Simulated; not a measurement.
# SiGe: zone-centre modes as displacements

SiGe (space group P6₃/mmc, No. 194). The arrows show how the atoms move in three of the vibrations at the zone centre; half a period later all arrows turn round. Modes computed with PBEsol by linear response (a plane-wave cutoff of 420 eV and 12 × 12 × 8 k-points), at the computed lattice constants.

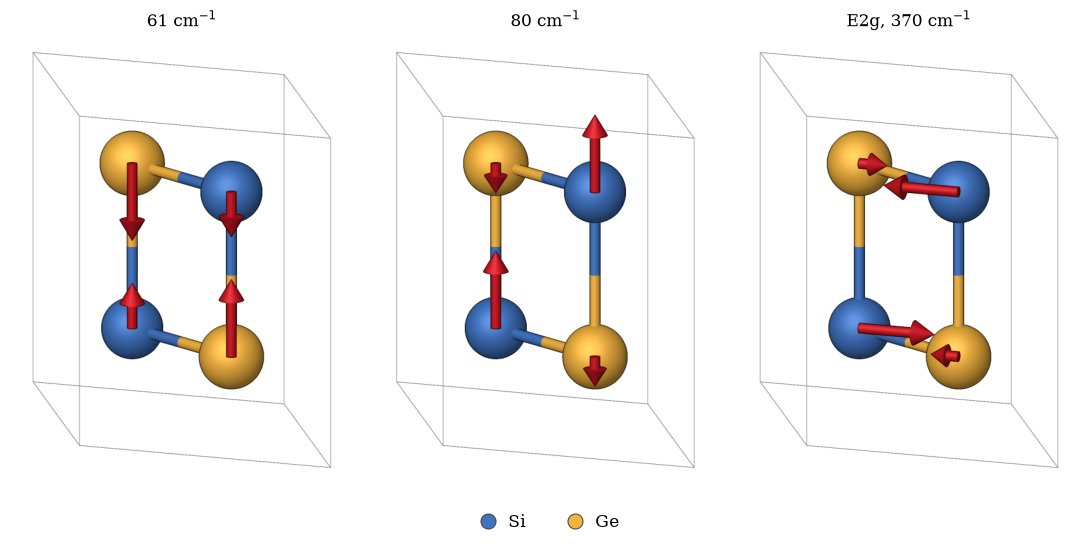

The mode at 61 cm⁻¹: Ge has 88 % of the kinetic energy. The mode at 80 cm⁻¹: Si has 72 % of the kinetic energy. The E2g mode at 370 cm⁻¹ is twofold, so the motion can also point elsewhere; in it Si has 73 % of the kinetic energy.

This is a hypothetical crystal: its structure was drawn up for calculations, not measured.

Cost of the run (DFPT phonons, PBEsol, SiGe, 4 atoms, k-mesh 12×12×8, cutoff 420 eV): 62 s of wall time on 4 threads of Arm Neoverse V2, shared host.
